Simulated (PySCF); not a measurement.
# C$_{4}$H$_{10}$OSi: NMR shielding calculation

- system: C$_{4}$H$_{10}$OSi, SMILES O[C@@H]1CC[SiH2]C1
- method: GIAO WP04/pcSseg-1 NMR shielding, non-relativistic, IEF-PCM cyclohexane (PySCF 2.14.0)

The geometry comes from this level: GFN2-xTB. Figures and captions count atoms from 1; the log counts them from 0 in places.

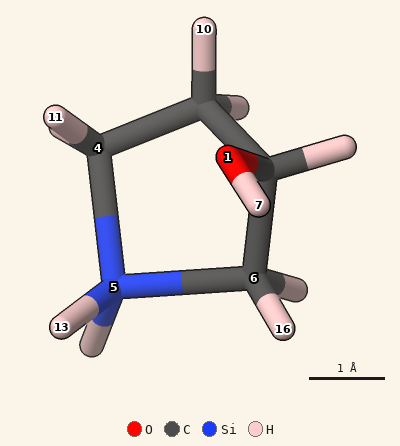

*The input geometry (stick view, seen at a tilt; atoms are numbered from 1 in the order of the input).*

Bond lengths as drawn: C–C 1.53 Å, C–H 1.09 to 1.10 Å, C–O 1.41 Å, C–Si 1.90 to 1.91 Å, H–O 0.96 Å and H–Si 1.46 to 1.47 Å.

### The input
```
{"job": {"xc": "WP04", "basis": "pcSseg-1", "solvent": "cyclohexane", "kind": "nmr", "pop": false}, "charge": 0, "multiplicity": 1}
O      1.626678    -0.783437    -0.593621
C      1.042955    -0.112283     0.506020
C     -0.159488    -0.943483     0.951611
C     -1.211997    -0.897911    -0.161054
Si    -1.009495     0.818346    -0.961266
C      0.521526     1.261211     0.084407
H      2.293021    -0.209564    -0.985093
H      1.782398    -0.031621     1.322139
H     -0.556528    -0.508867     1.870282
H      0.155269    -1.966319     1.160607
H     -1.003054    -1.682820    -0.885912
H     -2.204238    -1.091354     0.242388
H     -0.709515     0.765793    -2.393866
H     -2.124684     1.732693    -0.695954
H      0.254513     1.837822     0.969250
H      1.295039     1.820738    -0.441349
```

The first line tells a small driver script what to run in PySCF; the rest is the geometry in Å.

Launch command:
```bash
OMP_NUM_THREADS=1 python <driver script> task.json out
```

### What the program printed
```
coarse grid: 13256 points
cycle   1  E = -531.7259637596  dE =  5.399e-01  |g| = 1.056e+00  |ddm| = 3.560e+00
cycle   2  E = -531.4114074536  dE =  3.146e-01  |g| = 1.602e+00  |ddm| = 2.283e+00
cycle   3  E = -531.9436799823  dE = -5.323e-01  |g| = 1.364e-01  |ddm| = 1.696e+00
cycle   4  E = -531.9460560315  dE = -2.376e-03  |g| = 7.498e-02  |ddm| = 1.542e-01
cycle   5  E = -531.9473351706  dE = -1.279e-03  |g| = 1.353e-02  |ddm| = 6.865e-02
cycle   6  E = -531.9473736908  dE = -3.852e-05  |g| = 3.166e-03  |ddm| = 1.384e-02
cycle   7  E = -531.9473757490  dE = -2.058e-06  |g| = 9.128e-04  |ddm| = 3.210e-03
final grid: 121688 points
cycle   8  E = -532.0133385853  dE = -6.142e-05  |g| = 8.819e-03  |ddm| = 3.175e-02
cycle   9  E = -532.0133161627  dE =  2.242e-05  |g| = 1.327e-02  |ddm| = 1.763e-02
cycle  10  E = -532.0133568321  dE = -4.067e-05  |g| = 8.923e-04  |ddm| = 1.069e-02
cycle  11  E = -532.0133569440  dE = -1.120e-07  |g| = 4.115e-04  |ddm| = 9.302e-04
cycle  12  E = -532.0133569756  dE = -3.157e-08  |g| = 7.609e-05  |ddm| = 3.545e-04
cycle  13  E = -532.0133569767  dE = -1.074e-09  |g| = 1.782e-05  |ddm| = 7.966e-05
cycle  14  E = -532.0133569767  dE = -7.049e-11  |g| = 4.173e-06  |ddm| = 1.836e-05
```

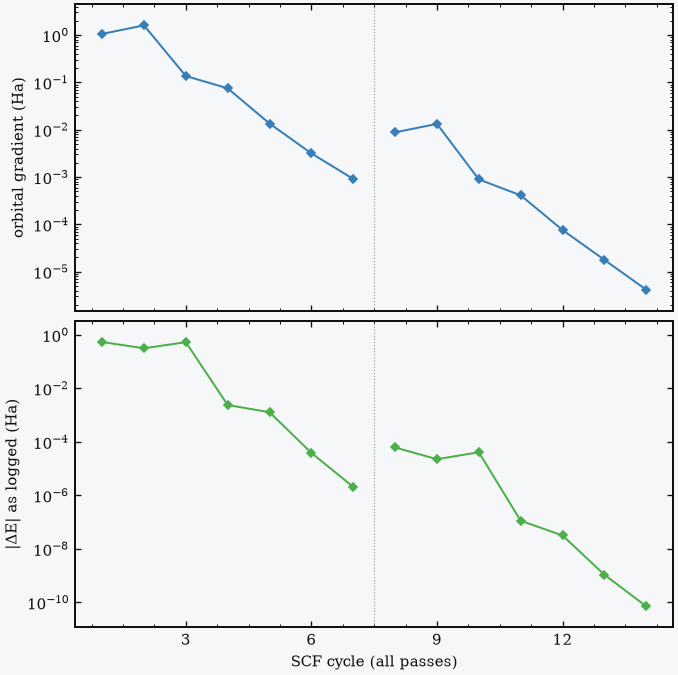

*Convergence of the self-consistent field: orbital gradient and size of the energy change against the SCF cycle. The dotted line marks the change from a coarse to the final integration grid.*

The first 7 cycles use a coarse grid, the final grid takes over at cycle 8, and the field converges after 14 cycles in all.

```
converged SCF energy = -532.0133569767

GIAO shielding tensors (ppm)
atom      isotropic    diamagn.    paramagn.     s11        s22        s33       span
  0 O      255.081     394.594    -139.512    197.877    268.339    299.028    101.152
  1 C       94.293     248.094    -153.801     81.045     86.058    115.777     34.732
  2 C      136.896     249.661    -112.765    117.226    136.731    156.733     39.507
  3 C      167.722     252.791     -85.069    151.271    167.807    184.089     32.818
  4 Si     364.549     881.807    -517.258    316.813    367.490    409.344     92.530
  5 C      151.460     255.008    -103.548    132.723    141.670    179.986     47.262
  6 H       31.192      33.169      -1.977     22.919     27.884     42.772     19.853
  7 H       27.400      30.961      -3.561     23.885     26.038     32.276      8.391
  8 H       30.763      32.061      -1.298     26.631     28.582     37.076     10.446
  9 H       29.755      30.347      -0.591     25.336     27.859     36.070     10.734
 10 H       30.771      31.104      -0.333     26.618     28.070     37.625     11.007
 11 H       31.225      29.897       1.328     26.656     28.496     38.522     11.865
 12 H       28.319      30.166      -1.847     25.287     25.755     33.915      8.627
 13 H       28.423      29.800      -1.378     25.246     25.874     34.148      8.903
 14 H       31.209      32.264      -1.055     27.542     27.803     38.283     10.742
 15 H       31.232      32.169      -0.937     27.716     28.921     37.059      9.343
```

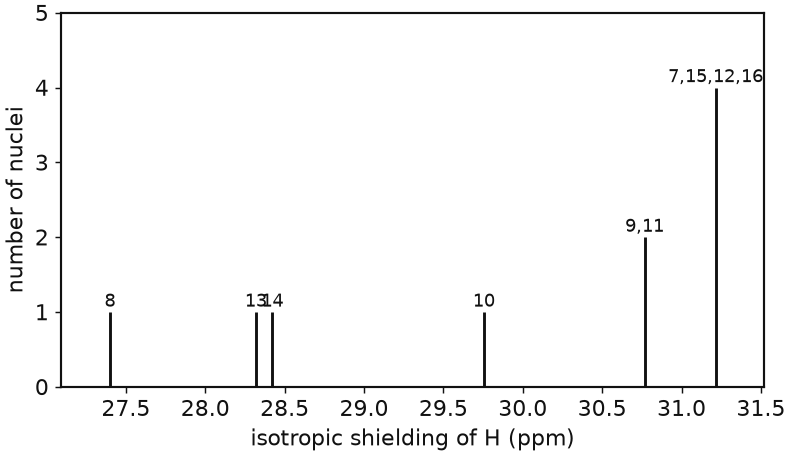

*Isotropic shieldings of the hydrogen nuclei in this fixed geometry, labelled by atom number; shielding grows to the right, so chemical shift grows to the left.*

The least shielded is H8 (27.4 ppm), the most shielded H16 (31.2 ppm).

### Key numbers

| quantity | value |
| --- | --- |
| outcome | converged |
| total energy | −532.013357 hartree |
| HOMO | −8.80 eV |
| LUMO | −0.54 eV |
| dipole moment | 1.55 D |
| isotropic shielding, O | 255.1 ppm |
| isotropic shielding, C | 94.3 to 167.7 ppm |
| isotropic shielding, Si | 364.5 ppm |
| isotropic shielding, H | 27.4 to 31.2 ppm |
| hardware | 1 CPU thread, shared host |
| wall time | 18 s |
| peak memory | 0.9 GiB |

Hardware used: one thread of Intel Xeon Platinum 8488C. The machine was shared with other jobs.
